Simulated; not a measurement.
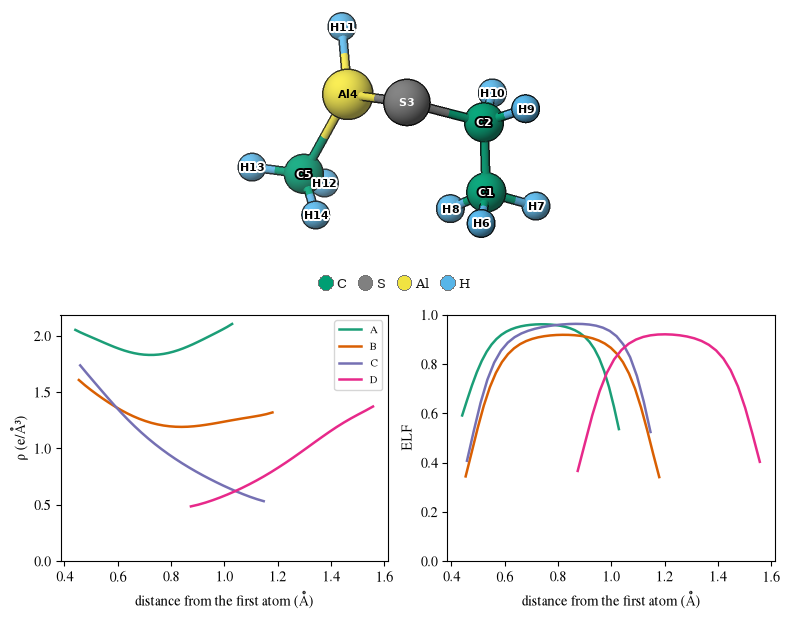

C3H9AlS. Electron density and ELF along straight lines between neighbouring atoms. The curves leave out the atomic cores. The structure is drawn too.

The calculation used an electronic-structure code, SCF PBE0, Gaussian basis.

```xyz
14

C     0.4428    1.8028    0.1748
C     0.9872    0.9290    1.2238
S     1.7558   -0.5199    0.4446
Al   -0.0270   -1.7563    0.1779
C    -1.1757   -1.5780   -1.4984
H     1.1808    2.1812   -0.5551
H    -0.0053    2.7528    0.6523
H    -0.3770    1.3450   -0.3963
H     1.7706    1.5117    1.8274
H     0.2105    0.6214    1.9720
H    -0.5891   -2.7644    1.3537
H    -2.1786   -1.2137   -1.2033
H    -1.2902   -2.5233   -2.0141
H    -0.7178   -0.8177   -2.1305
```

Which curve belongs to which contact (Al–S, C–Al, C–C and C–S)? The first atom named is at distance zero.

Answer. Curve A: C–C (1.47 Å): the density is about 1.8 e/Å³ at the midpoint; the ELF peaks at about 0.95 between the atoms (localised, covalent bonding). Curve B: C–S (1.82 Å): ρ is about 1.2 e/Å³ halfway; the ELF peaks at about 0.90 between the atoms (localised, covalent bonding). Curve C: C–Al (2.04 Å): the density is about 0.64 e/Å³ at the midpoint; the ELF peaks at about 0.95 between the atoms: a polar covalent bond. Curve D: Al–S (2.19 Å): ρ is about 0.68 e/Å³ halfway; the ELF peaks at about 0.90 in the valence shell of S, 1.0 Å from its nucleus, and is about 0.90 at the midpoint.

Run time: the run behind this (14 atoms in its input) took 7.8 s on one thread of Arm Neoverse V2. The host was shared, so the time is rough. The program was a development build.
